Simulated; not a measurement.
A series of calculations on HfNH3Cl2F

**1. Relaxation**

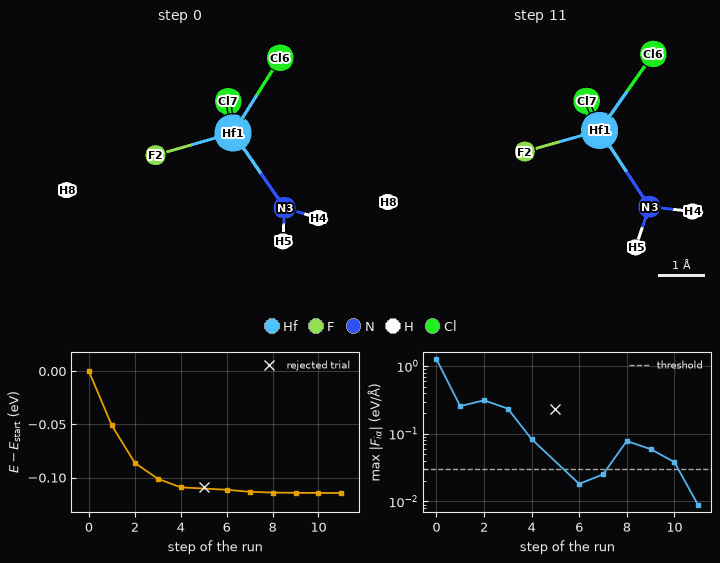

First and last geometry of a relaxation of HfNH₃Cl₂F (multiplicity 2), with the history of the run. The picture is a ball-and-stick view, seen at a tilt.

The run was meant to prepare an end point of a later path (reaction) calculation, from a guessed geometry; whether the relaxed structure still is that end point isn't judged here.

All numbers below come from UKS PBE0-D4/def2-SVP.

The input:
```yaml
crystal:
  periodic: [false, false, false]
  atoms:
    - { symbol: Hf, position_ang: [-0.018876, -0.003303, -0.077869] }
    - { symbol: F, position_ang: [0.005981, 0.268399, 1.849623] }
    - { symbol: "N", position_ang: [1.888663, -0.017482, -0.667238] }
    - { symbol: H, position_ang: [2.251786, -0.519983, -1.476532] }
    - { symbol: H, position_ang: [2.652365, 0.50029, -0.234409] }
    - { symbol: Cl, position_ang: [-1.100991, 1.824862, -1.095847] }
    - { symbol: Cl, position_ang: [-0.963854, -2.027837, -0.808813] }
    - { symbol: H, position_ang: [0.162726, -0.024946, 3.951984] }
magnetization:
  spin_polarized: true
  initial_magnetization: 1
basis:
  gaussian: { orbitals: def2-SVP }
hamiltonian:
  xc: pbe0
  dispersion: d4
relax:
  f_tol: 0.03
  max_steps: 50
```

Command:
```bash
dft run input.yaml --threads 4 --pin off --max-ram 5120MiB --backend cpu --events-out ev --progress --plain --runs-dir out
```

Did the run converge, and what did it change?

Answer. It converged. The energy falls by 0.114 eV in 10 accepted moves (11 points after the start). The largest force component goes from 1.3 to 0.0088 eV/Å. The line search rejected the trial step at point 5 of the run, counted from 0. The forces were under the threshold at step 6 (counted from 0), but the run went on from there. The atom that moves furthest after the best rigid fit is H8 (0.91 Å). Largest moves by element: H 0.91 Å, Cl 0.34 Å, F 0.22 Å, Hf 0.15 Å, N 0.11 Å. Near-neighbour distances that change, for instance: Hf1–F2 1.947 → 1.900 Å, Hf1–Cl7 2.351 → 2.358 Å. Among the angles between lasting bonds that change: F2–Hf1–Cl6 109.0° → 112.9°, F2–Hf1–Cl7 115.7° → 112.6°. Among other motions, groups turn about Hf1–N3 by about 35°. The run took 24 s on 4 threads of Intel(R) Xeon(R) 6975P-C (Granite Rapids), with other jobs on the host, peak memory 0.41 GiB.

**2. Relaxation**

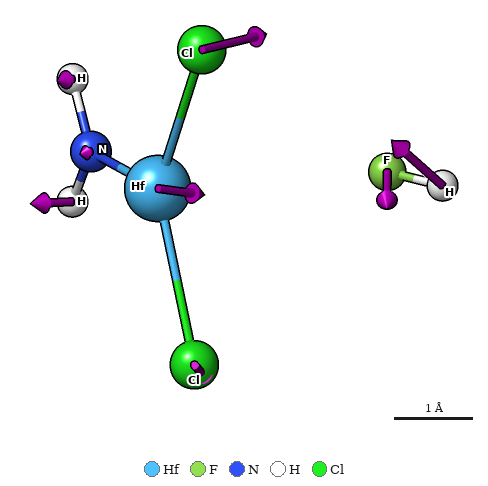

This is a relaxation of HfNH3Cl2F (multiplicity 2). The starting structure is drawn; purple arrows show the displacements, at their true length. The two geometries are superimposed by the best rigid fit.

The picture is a ball-and-stick view, seen at a tilt.

The run was meant to prepare an end point of a later path (reaction) calculation, from a guessed geometry; whether the relaxed structure still is that end point isn't judged here.

All numbers below come from an electronic-structure code, UKS PBE0-D4/def2-SVP.

The input:
```yaml
crystal:
  periodic: [false, false, false]
  atoms:
    - { symbol: Hf, position_ang: [0.026098, 0.001648, -0.606532] }
    - { symbol: F, position_ang: [0.204682, 0.003347, 2.566851] }
    - { symbol: "N", position_ang: [2.006188, 0.000621, -0.906874] }
    - { symbol: H, position_ang: [2.600944, -0.824559, -0.955597] }
    - { symbol: H, position_ang: [2.596883, 0.826689, -0.995543] }
    - { symbol: Cl, position_ang: [-0.998394, 2.117523, -0.373629] }
    - { symbol: Cl, position_ang: [-1.000008, -2.113524, -0.372059] }
    - { symbol: H, position_ang: [-0.558594, -0.011745, 3.084282] }
magnetization:
  spin_polarized: true
  initial_magnetization: 1
basis:
  gaussian: { orbitals: def2-SVP }
hamiltonian:
  xc: pbe0
  dispersion: d4
relax:
  f_tol: 0.03
  max_steps: 50
```

Command:
```bash
dft run input.yaml --threads 4 --pin off --max-ram 5120MiB --backend cpu --events-out ev --progress --plain --runs-dir out
```

What happened in the run?

Answer. Over 26 accepted moves (32 points after the start) the energy falls by 9.10 kcal/mol. The largest force component goes from 0.12 to 0.02 eV/Å. The line search rejected the trial steps at points 2, 9, 15, 18, 27, 30 of the run, counted from 0. Cl6 moves most after the best rigid fit: 1.36 Å. Largest moves by element: Cl 1.36 Å, H 1.16 Å, F 1.07 Å, Hf 0.87 Å, N 0.21 Å. Some distances before and after: Hf1–H8 3.737 → 2.632 Å, Hf1–F2 3.178 → 2.408 Å, Hf1–Cl6 2.362 → 2.446 Å, F2–H8 0.922 → 0.950 Å. New bonds form, among them: Hf1–F2 (3.18 → 2.41 Å). Among the angles between lasting bonds that change: Cl6–Hf1–Cl7 127.1° → 147.2°, N3–Hf1–Cl6 116.4° → 104.2°, N3–Hf1–Cl7 116.3° → 106.3°.

Limits of the set-up: the start holds two separate molecules, 3.2 Å apart at their closest, whose relative position is a soft coordinate.

**3. Path**

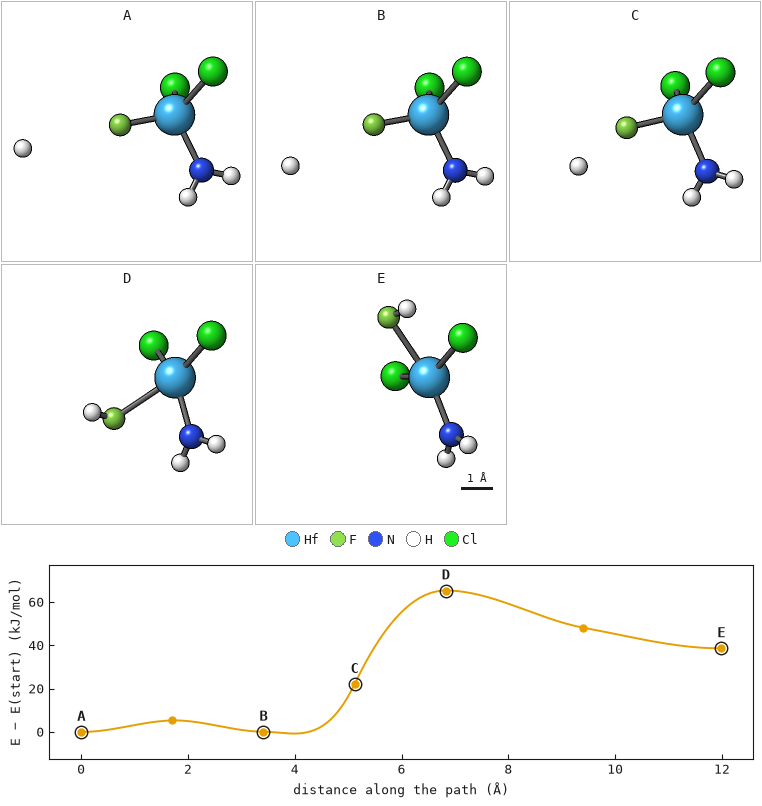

A search for the minimum-energy path of HfNH$_{3}$Cl$_{2}$F (multiplicity 2), made up at the start of HfNH2Cl2F and H by the nudged elastic band. Images are numbered from 0 (start) to 6 (end). Frames A to E are images 0, 2, 3, 4, 6. Style: ball-and-stick. Shown at a tilt.

Method: UKS PBE0-D4/def2-SVP. Run with 5 movable images; climbing image; force threshold 0.05 eV/Å; iteration limit 60; starting path through a guess of the saddle point.

### What happens along the path, and what is the barrier?

The path has more than one stage, and so few images may leave a stage unresolved. Forming: F–H (3.25 → 0.95 Å). The highest point, image 4, lies 65.3 kJ/mol above the start and 26.7 kJ/mol above the end; the end is at +38.6 kJ/mol relative to the start. The profile has 2 maxima (images 1, 4) with a dip at image 2 (+0.1 kJ/mol), so the process runs in steps. The band converged in 41 iterations. The largest component of the band force went from 13 to 0.049 eV/Å. The climbing image converged on the top of the path. Its vibrational analysis gives one imaginary mode (206i cm⁻¹), as a transition state must have.

Limits of the set-up: the start holds two separate molecules, 3.3 Å apart at their closest, whose relative position is a soft coordinate.

The run took 6.7 min on 4 threads of Intel(R) Xeon(R) 6975P-C (Granite Rapids), with other jobs on the host, peak memory 0.42 GiB.
